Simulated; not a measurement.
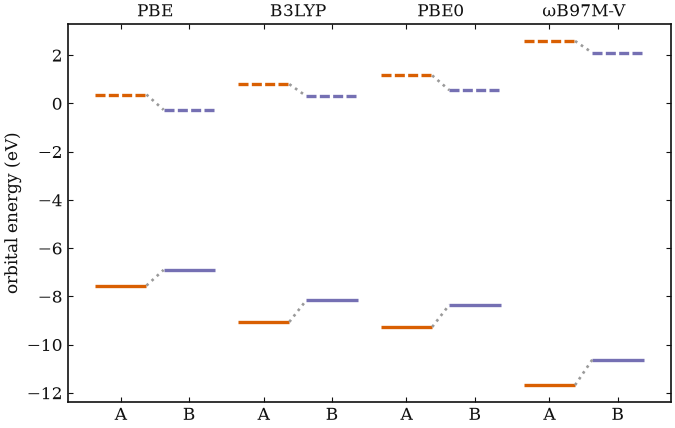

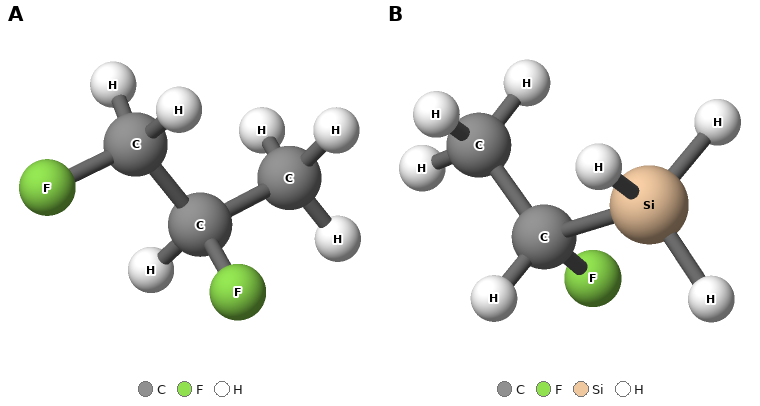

One change: A, C₃H₆F₂ (SMILES C[C@@H](F)CF), becomes B, C₂H₇FSi (SMILES C[C@@H](F)[SiH3]). CH₂F (bound through C) on C is replaced by SiH₃. HOMO (solid) and LUMO (dashed) computed in def2-TZVPP at PBE0-D4/def2-TZVP geometries, both minima by their frequencies, gas phase. Empty levels above zero depend strongly on the basis.

Question: What does the change do to HOMO and LUMO?

Answer: PBE: the HOMO rises by 0.65 eV, the LUMO falls by 0.63 eV, and the separation goes from 7.92 to 6.64 eV. B3LYP: the HOMO rises by 0.91 eV, the LUMO falls by 0.50 eV, and the separation goes from 9.86 to 8.45 eV. PBE0: the HOMO rises by 0.92 eV, the LUMO falls by 0.61 eV, and the separation goes from 10.43 to 8.89 eV. ωB97M-V: the HOMO rises by 1.05 eV, the LUMO falls by 0.48 eV, and the separation goes from 14.27 to 12.73 eV.

Question: Do the functionals agree on the effect?

Answer: They agree on the direction for both levels; the HOMO shift lies between 0.65 and 1.05 eV and the LUMO shift between −0.63 and −0.48 eV, while the separations themselves differ by up to 6.3 eV between functionals.

Known limits of this run: one conformer of each flexible molecule.
